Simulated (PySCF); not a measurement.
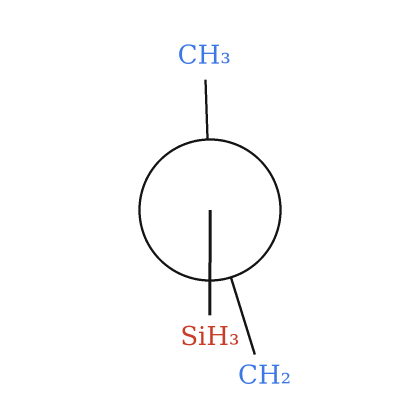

A Newman projection along the O–C bond, oxygen in front; angles are drawn as computed, but eclipsed bonds slightly apart. The geometry was computed by an optimisation with PBE0-D3(BJ)/def2-SVP. No frequency run is at hand to confirm it as a minimum.

> Which molecule is it?

C3H8OSi, C=C(C)O[SiH3]

> What is the torsion angle from the front SiH3 to the back CH3? The sign is positive where the front bond must turn clockwise to cover the back bond.

178°, antiperiplanar (anti).

Cost: the PBE0-D3(BJ)/def2-SVP geometry optimisation behind this (13 atoms in its input) took 39 s (wall time) on one thread of Arm Neoverse V1, with a peak memory of 0.47 GiB. The host was shared, so the time is rough.
